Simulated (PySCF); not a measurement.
# C3H9N3Si2 (SMILES N#C[Si](N)(N)[SiH]1CC1): what the fields show

Input

```
{"job": {"kind": "uv", "xc": "PBE0", "basis": "def2-SVPD", "nstates": 8, "ntriplets": 3}, "charge": 0, "multiplicity": 1}
N     -1.660951     0.633219    -3.311019
C     -1.501248     0.552082    -2.179152
Si    -1.148014     0.384449    -0.337018
N     -1.709338    -1.091828     0.345123
N     -2.213798     1.573315     0.313998
Si     1.117593     0.579066    -0.021080
C      2.014571    -0.493673     1.253427
C      2.262853    -0.914271    -0.194671
H     -1.190536    -1.940912     0.199024
H     -2.698810    -1.281251     0.362509
H     -2.324762     1.633588     1.312575
H     -2.235422     2.492511    -0.094306
H      1.805306     1.850552    -0.264266
H      2.873661    -0.107225     1.782285
H      1.461566    -1.196295     1.861136
H      3.272773    -0.782917    -0.554436
H      1.867557    -1.878381    -0.484040
```

Launched as:

```sh
OMP_NUM_THREADS=1 python probes_run.py task.json out
```

Geometry: GFN2-xTB.

Level of theory: PySCF, PBE0/def2-SVPD, SCF density, gas phase.

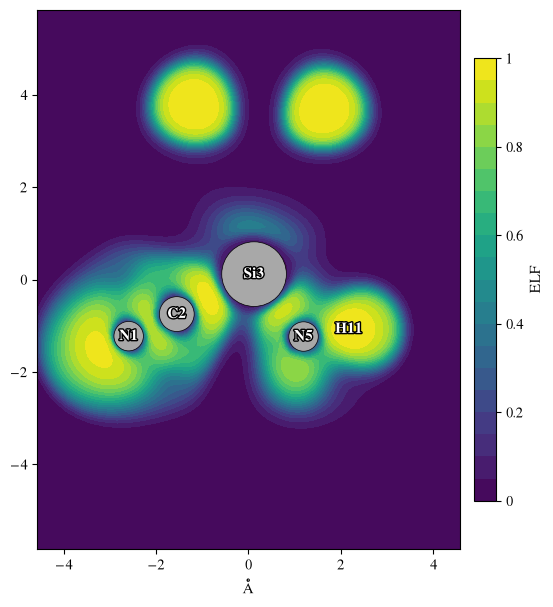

Figure 1. Electron localisation function on the plane of atoms C2, Si3 and N5. Grey discs cover the atomic cores.

Q: Describe what can be read from this map.

A:
- The section cuts through N, C, Si and H sites.
- C–N (1.15 Å): the ELF peaks at about 0.90 between the atoms (a short, multiple covalent bond).
- Si–N (1.72 Å): the ELF peaks at about 0.90 between the atoms, as expected for a shared but strongly polarised pair.
- C–Si (1.88 Å): the ELF peaks at about 1 between the atoms: a covalent bond.
- N–H (1.01 Å): the ELF climbs to about 1 towards the hydrogen, as it does in any bond to H; an ordinary covalent bond to hydrogen.
- The ELF also peaks beside N1, away from the bonds: lone-pair regions.

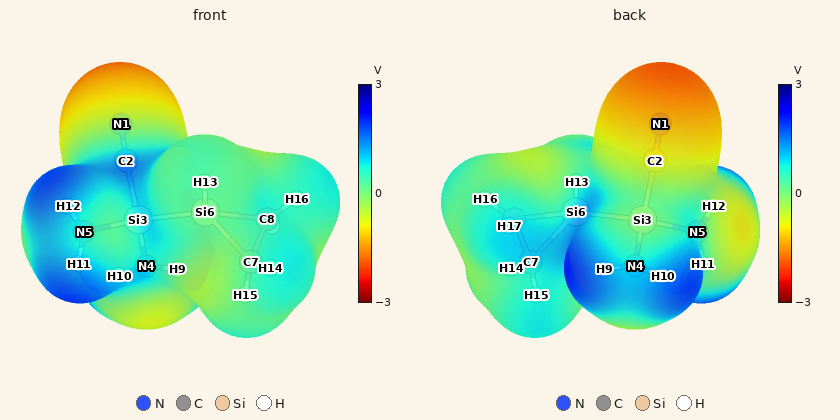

Figure 2. The molecular electrostatic potential painted on the density surface at 0.002 e/bohr³, seen from the front and from behind; the colour scale runs from red (negative) to blue (positive).

Q: Where is the surface potential most negative and most positive?

A: The most negative region (about −1.9 V) lies over N1, the most positive (about +2.0 V) over H9, H10 and H11. N1 is a likely acceptor of a hydrogen bond.

Cost: the TDDFT PBE0/def2-SVPD run behind this (17 atoms in its input) needed 2.4 min of wall time on one thread of Intel Xeon at 2.5 GHz, with a peak memory of 0.98 GiB. The host was shared with other jobs.
